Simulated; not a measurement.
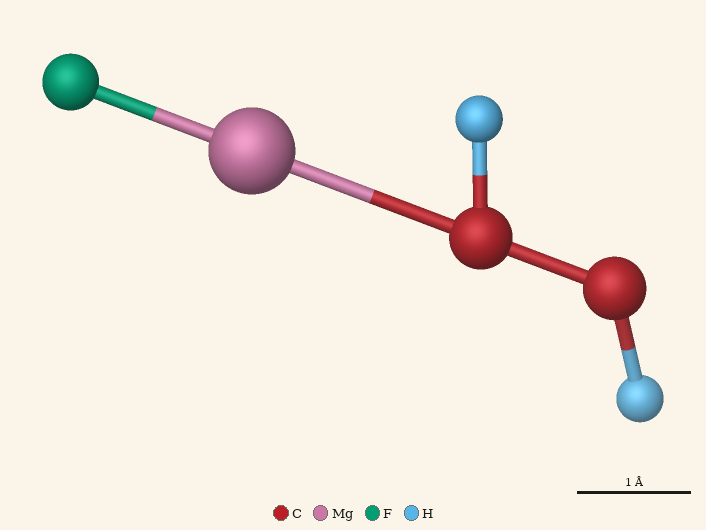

Starting geometry of the run.

Input file:

```yaml
crystal:
  periodic: [false, false, false]
  atoms:
    - {symbol: C, position_ang: [-0.609356, 1.306587, -0.169155]}
    - {symbol: C, position_ang: [-0.077463, 0.166795, -0.021798]}
    - {symbol: Mg, position_ang: [0.833395, -1.786205, 0.230966]}
    - {symbol: F, position_ang: [1.553280, -3.331190, 0.431659]}
    - {symbol: H, position_ang: [-1.170481, 1.563519, -1.077527]}
    - {symbol: H, position_ang: [0.123282, -0.043348, 0.997585]}
basis:
  gaussian: {orbitals: def2-SVP}
total_charge: 1
hamiltonian: {xc: pbe, dispersion: d4}
relax: {f_tol: 0.03, max_steps: 250}
```

It was started with:

```sh
dft run in.yaml --threads 2 --pin off --events-out ev --progress --plain --max-ram 4352MiB
```

Output (its end):

```
759 factors; their error is unknown
mean field -10245.71165969 eV, -376.5229587009 hartree, gradient 1.3e-5 eV, S^2 0.000000; 1 other end points of the search recorded, 0 dependent functions left out
the calculation of the forces begins
reference -10245.71170949 eV, -376.5229605308 hartree; 17, 17 occupied and 53, 53 virtual orbitals, 759 factors
Total energy: -10245.77692222 eV, -376.5253570544 hartree
Atom 0 at    -0.435312     0.621041    -0.405434 Å, force     0.004151    -0.003716     0.002362 eV/Å
Atom 1 at    -0.222868     0.530020     0.803998 Å, force    -0.001996    -0.001606    -0.001057 eV/Å
Atom 2 at     0.666009    -1.524215    -0.123034 Å, force    -0.014082     0.025374     0.007338 eV/Å
Atom 3 at     1.397402    -3.098088    -0.314165 Å, force     0.012137    -0.024134    -0.008456 eV/Å
Atom 4 at    -0.670472     0.801762    -1.459703 Å, force     0.000543    -0.001007    -0.000206 eV/Å
Atom 5 at    -0.082102     0.545638     1.890069 Å, force    -0.000754     0.005090     0.000020 eV/Å
Dipole moment:    -0.573408     1.236186     0.145554 e Å
```

The calculation behind this (6 atoms in its input) took 13 s on 2 threads of Arm Neoverse V2. The host was shared with other jobs. The program was a development build.
